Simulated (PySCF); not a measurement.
# Excited-state calculation of C₆H₈CuNO₂

C₆H₈CuNO₂ (Cu(acnac)(CO)), SMILES CC1=CC(C)=[NH]->[Cu](<-[C-]#[O+])[O]1, computed with TDDFT CAM-B3LYP/def2-SVPD, vertical, gas phase, core orbitals frozen in the response (PySCF 2.14.0).

The geometry comes from this level: PBE0-D3(BJ)/def2-SVP. It belongs to a series of runs on one base structure; here: donor: vtms to CO.

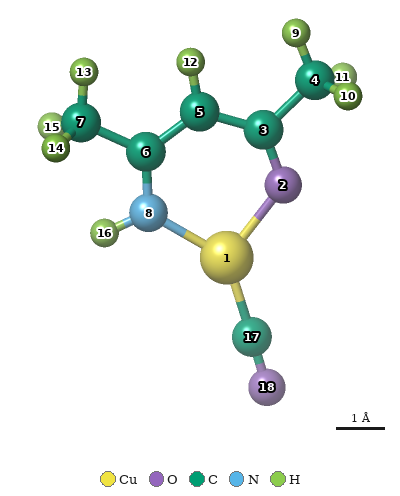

Figure 1. The input geometry (ball-and-stick view, seen at a tilt; atoms are numbered from 1 in the order of the input). Sticks mark near contacts.

## The input
```
{"job": {"kind": "uv", "xc": "CAM-B3LYP", "basis": "def2-SVPD", "ip": false, "nstates": 15}, "charge": 0, "multiplicity": 1}
Cu    -0.948829    -2.023941     0.009270
O      0.938795    -1.531020    -0.005976
C      1.346228    -0.332090    -0.005847
C      2.843732    -0.164277    -0.017926
C      0.536916     0.815776     0.004717
C     -0.874407     0.841665     0.014938
C     -1.550941     2.189408     0.017668
N     -1.638649    -0.232300     0.019170
H      3.161535     0.886079    -0.020676
H      3.268398    -0.671366     0.862337
H      3.254630    -0.672603    -0.903905
H      1.045321     1.779775     0.003160
H     -0.831703     3.017201     0.041835
H     -2.214373     2.279054     0.892592
H     -2.176495     2.299729    -0.882655
H     -2.627682     0.001025     0.025422
C     -1.583871    -3.704708     0.011544
O     -2.004923    -4.760486     0.012072
```

The first line tells a small driver script what to run in PySCF; the rest is the geometry in Å.

Run on 2 CPU threads, shared host.

Run as:
```bash
OMP_NUM_THREADS=2 python <driver script> task.json out
```

## The program's output
```
coarse grid: 73776 points
cycle   1  E = -2077.5534144362  dE =  1.986e+00  |g| = 2.914e+00  |ddm| = 9.780e+00
cycle   2  E = -2075.9801981118  dE =  1.573e+00  |g| = 3.772e+00  |ddm| = 2.974e+01
cycle   3  E = -2078.5310143724  dE = -2.551e+00  |g| = 6.766e-01  |ddm| = 2.757e+01
cycle   4  E = -2078.5660090247  dE = -3.499e-02  |g| = 5.627e-01  |ddm| = 1.252e+00
cycle   5  E = -2078.6146372606  dE = -4.863e-02  |g| = 6.660e-02  |ddm| = 8.638e-01
cycle   6  E = -2078.6153141171  dE = -6.769e-04  |g| = 2.059e-02  |ddm| = 1.516e-01
cycle   7  E = -2078.6153703533  dE = -5.624e-05  |g| = 1.754e-02  |ddm| = 4.840e-02
cycle   8  E = -2078.6154088624  dE = -3.851e-05  |g| = 8.202e-03  |ddm| = 3.061e-02
cycle   9  E = -2078.6154181529  dE = -9.291e-06  |g| = 2.242e-03  |ddm| = 2.198e-02
final grid: 156672 points
cycle  10  E = -2078.6153730381  dE =  4.023e-06  |g| = 5.911e-03  |ddm| = 1.926e-02
cycle  11  E = -2078.6153404627  dE =  3.258e-05  |g| = 1.656e-02  |ddm| = 4.175e-02
cycle  12  E = -2078.6153778791  dE = -3.742e-05  |g| = 7.196e-04  |ddm| = 3.167e-02
cycle  13  E = -2078.6153779845  dE = -1.054e-07  |g| = 8.443e-05  |ddm| = 1.157e-03
cycle  14  E = -2078.6153779862  dE = -1.651e-09  |g| = 3.978e-05  |ddm| = 2.040e-04
cycle  15  E = -2078.6153779868  dE = -6.062e-10  |g| = 1.869e-05  |ddm| = 1.857e-04
```

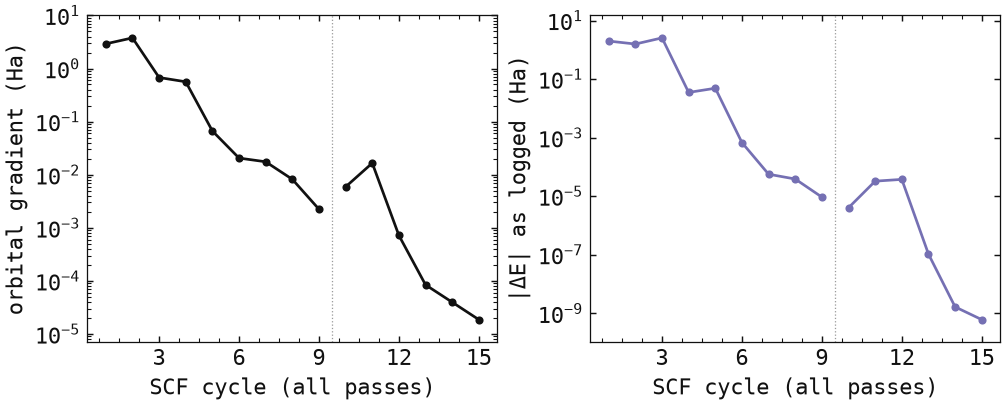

Figure 2. Convergence of the self-consistent field: orbital gradient and size of the energy change against the SCF cycle. The dotted line marks the change from a coarse to the final integration grid. The first 9 cycles use a coarse grid, the final grid takes over at cycle 10, and the field converges after 15 cycles in all.

```
converged SCF energy = -2078.6153779868

Static polarisability (au): isotropic 113.971, principal 70.021 125.439 146.454

Singlet excitations
state   eV       nm        f      main configurations
  1   3.7259    332.8   0.00022   H-1->L 0.88
  2   4.2137    294.2   0.03397   H->L 0.73, H-1->L+1 0.15
  3   4.5735    271.1   0.00034   H-1->L+2 0.90
  4   4.6473    266.8   0.00003   H->L+1 0.85, H-5->L+1 0.08
  5   4.6640    265.8   0.19810   H->L+2 0.75
  6   4.7557    260.7   0.00870   H-2->L 0.90
  7   4.9389    251.0   0.15146   H-1->L+1 0.38, H-2->L+1 0.20, H->L 0.19
  8   5.0019    247.9   0.06738   H-2->L+1 0.56, H-3->L 0.11, H-1->L+1 0.10
  9   5.1144    242.4   0.01303   H-4->L 0.65, H-6->L 0.20
 10   5.1359    241.4   0.06920   H-3->L 0.54, H-2->L+1 0.13, H-7->L 0.12
 11   5.4595    227.1   0.00044   H-3->L+1 0.65, H-7->L+1 0.11
 12   5.4902    225.8   0.01273   H-4->L+1 0.63, H-6->L+1 0.20
 13   5.5344    224.0   0.00468   H->L+3 0.78
 14   5.8476    212.0   0.00000   H-5->L+1 0.71, H->L+1 0.10
 15   6.1581    201.3   0.02725   H-1->L+3 0.81

Triplet excitations (Tamm-Dancoff, eV): 3.1398 3.5737 3.6293 4.0500
```

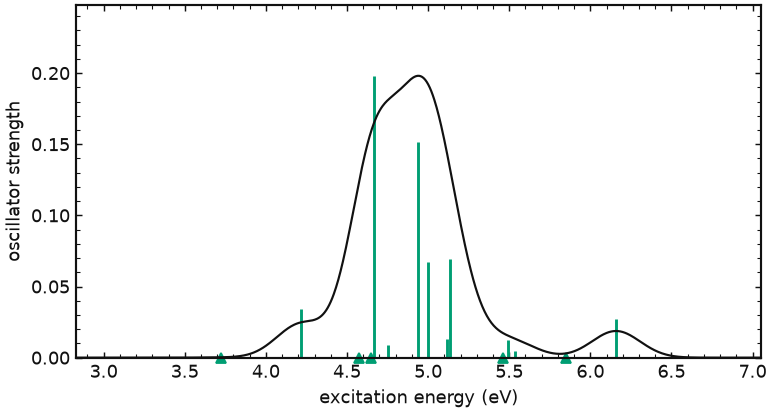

Figure 3. Computed excitations as sticks (degenerate states added up, dark ones marked on the axis), with a Gaussian envelope of 0.35 eV full width at half maximum, scaled to the tallest. Of the 15 states the lowest lies at 3.73 eV (f = 0.000); the strongest line is at 4.66 eV, or 266 nm (f = 0.198).

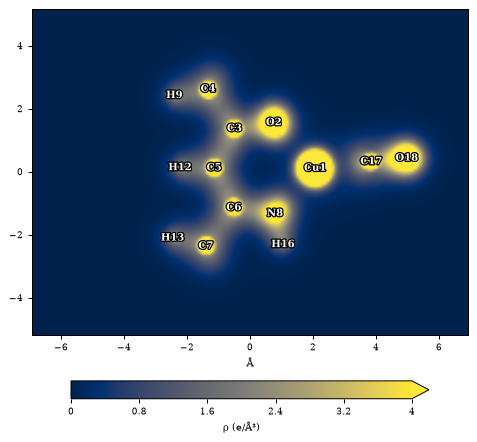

Figure 4. Total electron density on the plane of atoms C4, C3 and C5. Atoms in the plane: Cu, O, C, N and H. C–C (1.40 Å): ρ at the midpoint is about 2.1 e/Å³. C–Cu (1.80 Å): ρ is about 0.9 e/Å³ halfway. Cu–N (1.92 Å): ρ at the midpoint is about 0.69 e/Å³.

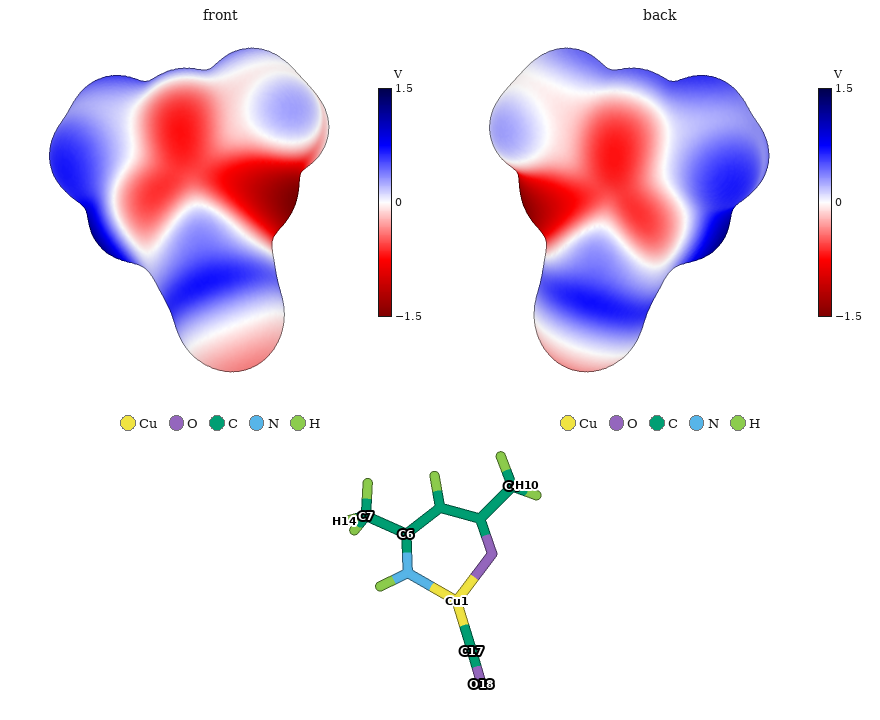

Figure 5. The molecular electrostatic potential painted on the density surface at 0.001 e/bohr³, seen at a tilt and from behind; red is negative and blue positive. The bare structure is drawn below in the same view.

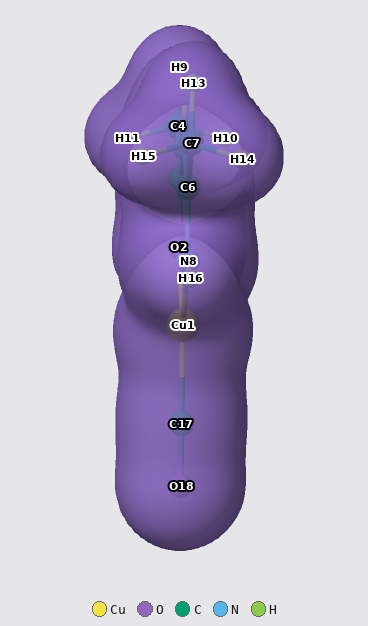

Figure 6. Isosurface of the electron density at 0.1 e/Å³ (purple), seen at an oblique angle. At this value the surface is in one piece. On the grid the lowest density along these lines, outside the cores, is 3.4 e/Å³ (C–O, 1.14 Å), 2.4 e/Å³ (C–N, 1.32 Å), 2.1 e/Å³ (C–C, 1.40 Å) and 0.9 e/Å³ (C–Cu, 1.80 Å).

## Key numbers

| quantity | value |
| --- | --- |
| outcome | converged |
| total energy | −2078.615378 hartree |
| HOMO | −7.24 eV |
| LUMO | −0.50 eV |
| dipole moment | 2.10 D |
| mean polarisability | 113.97 a.u. |
| lowest singlet excitation | 3.73 eV |
| wall time | 2.8 min (CPU time 6.2 min) |
| peak memory | 1.9 GiB |

Hardware used: 2 threads of Intel Xeon Platinum 8175M. The machine was shared with other jobs.
